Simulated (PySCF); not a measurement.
## Electronic structure of C4H12FNSi2 in real space

The calculation's input:

```
{"job": {"kind": "nmr", "xc": "PBE0", "basis": "pcSseg-1"}, "charge": 0, "multiplicity": 1}
F     -2.234542    -2.104762    -0.847997
Si    -0.797952    -1.947876    -0.140345
N     -0.146975    -0.495079    -0.766290
C     -0.988980     0.545342    -1.342436
Si    -1.513964     1.934299    -0.138468
C      1.160206    -0.038466    -0.444391
C      1.504370     0.465805     0.932048
C      2.086110    -0.822103     0.427517
H     -0.015100    -3.088609    -0.593253
H     -1.130016    -1.969985     1.284725
H     -1.880473     0.063564    -1.743452
H     -0.456689     0.974496    -2.200634
H     -2.080211     1.336174     1.071092
H     -0.364441     2.770567     0.214506
H     -2.515310     2.748617    -0.828615
H      1.615222     0.495602    -1.276306
H      0.739676     0.401564     1.690124
H      2.149039     1.325982     1.026325
H      1.732644    -1.739937     0.867383
H      3.132238    -0.844517     0.160612
```

Run with:

```sh
OMP_NUM_THREADS=1 python probes_run.py task.json out
```

Geometry: GFN2-xTB.

Method: PBE0/pcSseg-1, SCF density, gas phase, non-relativistic (PySCF 2.14.0).

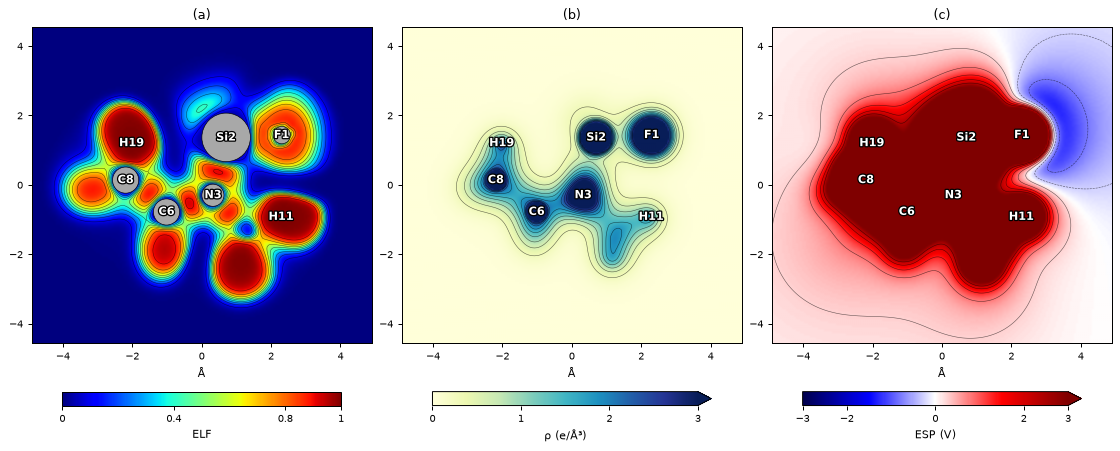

Figure 1. (a) electron localisation function; (b) electron density; (c) molecular electrostatic potential on the plane of atoms Si2, N3 and C6. Grey discs cover the atomic cores in the ELF map.

Read the bonding off the picture.

The plane passes through F, Si, N, C and H nuclei.
C–N (1.42 Å): the density is about 2 e/Å³ at the midpoint; the ELF peaks at about 0.90 between the atoms (a covalent bond).
C–C (1.49 Å): ρ at the midpoint is about 1.6 e/Å³; the ELF peaks at about 0.90 between the atoms, as expected for localised, covalent bonding.
Si–F (1.61 Å): the density is about 1.1 e/Å³ at the midpoint; the ELF peaks at about 0.85 in the valence shell of F, 0.5 Å from its nucleus, and is about 0.50 at the midpoint.
Si–N (1.71 Å): the density is about 1.1 e/Å³ at the midpoint; the ELF peaks at about 0.90 between the atoms: a shared but strongly polarised pair.
C–H (1.08 Å): ρ is about 2 e/Å³ halfway; the ELF climbs to about 1 towards the hydrogen, as it does in any bond to H (an ordinary covalent bond to hydrogen).
The ELF also peaks beside F1, away from the bonds: lone-pair regions.
In this plane, outside the dense part of the molecule, the potential is most negative (−1.3 V) near F1.

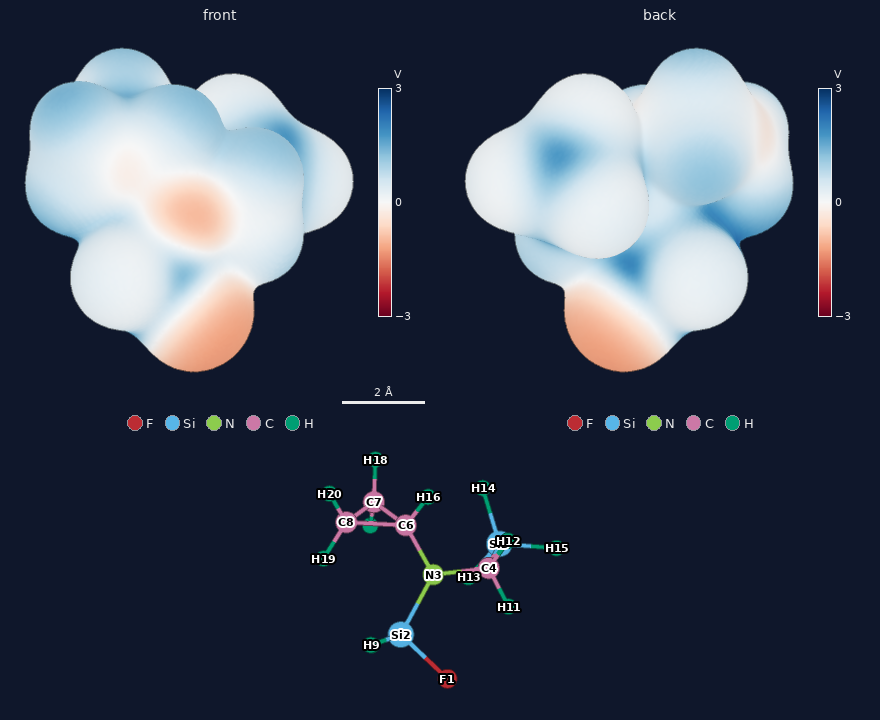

Figure 2. The electrostatic potential painted on the density surface at 0.004 e/bohr³, seen from the front and from behind; the colour scale runs from red (negative) to blue (positive). The bare structure is drawn below in the same view.

Where is the surface potential most negative and most positive?

The most negative region (about −1.2 V, or −28 kcal/mol for a unit charge) lies over F1, the most positive (about +2.0 V, or +46 kcal/mol for a unit charge) over Si2.

What dipole moment does the calculation give?

Its dipole moment is 2.17 D.

The PBE0/pcSseg-1 NMR shielding run behind this (20 atoms in its input) took 52 s of wall time on one thread of Arm Neoverse V1, with a peak memory of 1 GiB. The host was shared, so the time is rough.
